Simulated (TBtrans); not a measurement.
# What passes: two Zr atoms in a Sn chain

The transmission of two Zr atoms in a Sn chain, at zero bias (PBE in SIESTA and TBtrans, DZP basis). The grey steps count the channels that the perfect lead has open at each energy, the most that could pass. The atoms stand where they were built, without relaxation. Spin–orbit coupling is left out. Both spins are treated alike.

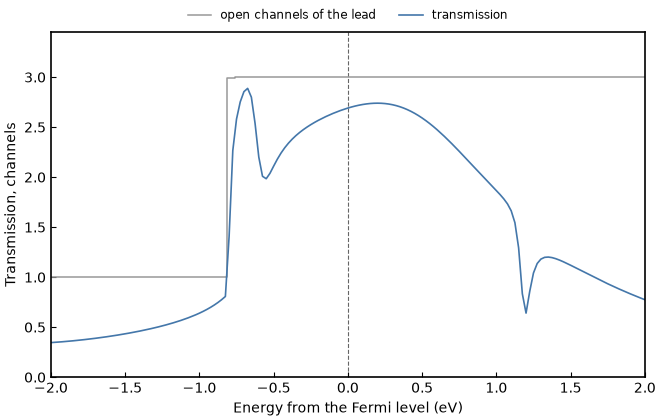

At the Fermi level the lead offers three channels for each spin, of which 2.69 get through. That makes a conductance of 2.69 G₀ (G₀ = 2e²/h). The leads are straight, evenly spaced chains, which a free chain of such atoms needn't be.

Values given without a source come from calculations.

Run time: 2.2 s on 2 MPI ranks of Arm Neoverse V2, shared host (TBtrans, transmission, PBE, ZrSn5, 12 atoms, k-mesh 1×1×2, basis DZP, transverse mesh 1×1). The earlier runs whose files it reads are not counted.
